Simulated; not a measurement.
```cif
data_structure
_symmetry_space_group_name_H-M 'P 1'
_symmetry_Int_Tables_number 1
_cell_length_a 5.9032
_cell_length_b 5.9032
_cell_length_c 5.9032
_cell_angle_alpha 90.000
_cell_angle_beta 90.000
_cell_angle_gamma 90.000
_cell_volume 205.71
loop_
_atom_site_label
_atom_site_type_symbol
_atom_site_fract_x
_atom_site_fract_y
_atom_site_fract_z
_atom_site_occupancy
Dy1 Dy 0.50000 0.00000 0.00000 1
Dy2 Dy 0.00000 0.50000 0.00000 1
Dy3 Dy 0.00000 0.00000 0.50000 1
Dy4 Dy 0.50000 0.50000 0.50000 1
S1 S 0.00000 0.00000 0.00000 1
S2 S 0.50000 0.50000 0.00000 1
S3 S 0.50000 0.00000 0.50000 1
S4 S 0.00000 0.50000 0.50000 1
```

Space group Fm-3m; started from the rocksalt prototype, which need not be the ambient phase; changed on purpose from its base cell (volume × 1.040); the SCF solution may not be the lowest one; Hubbard U of 6 eV on Dy f only; the program warned that the occupations lower the symmetry; spin-polarised.

Level of theory: DFT PBE+U, scalar-relativistic, plane waves, PAW.

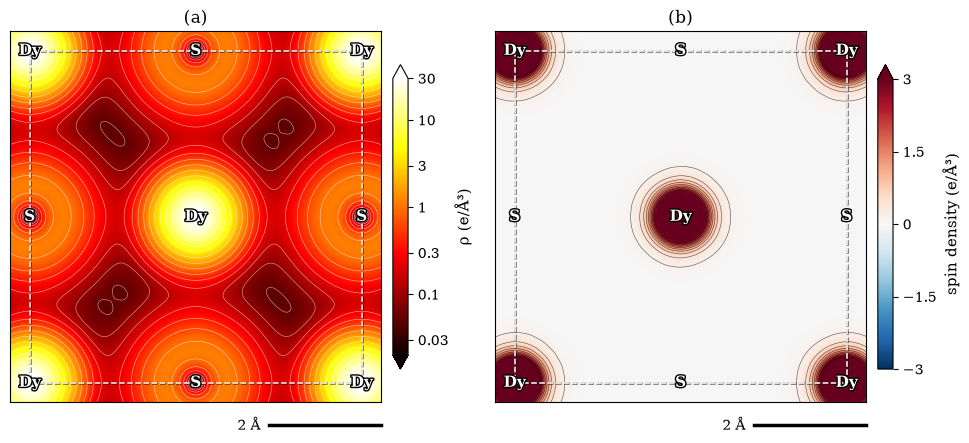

DyS. (a) valence charge density (pseudo); (b) spin density (up minus down) on the (100) plane of the conventional cell.

In a PAW calculation such maps are meaningful between the atoms, not at the nuclei.

Describe what can be read from this map.

Answer. The plane passes through Dy and S nuclei.
Dy–S (2.95 Å): ρ at the midpoint is about 0.19 e/Å³.
Between the atoms the lowest density in this plane is 0.05 e/Å³.
The spin density sits on Dy: +4.0 μB (×4) in one cell of 8 atoms: parallel moments, as they must be, since the calculation's own cell holds one magnetic site. The cell of the calculation (2 atoms) carries 4.0 μB of net spin moment.

The PBE+U single point behind this (2 atoms in its input) took 66 s of wall time on 2 threads of Arm Neoverse V2, with a peak memory of 1.3 GiB. Launch command: `dft run input.yaml --threads 2 --pin off --max-ram 2662MiB --backend cpu --events-out ev --progress --plain --runs-dir out`. The host was shared with other jobs. The program was a development build.
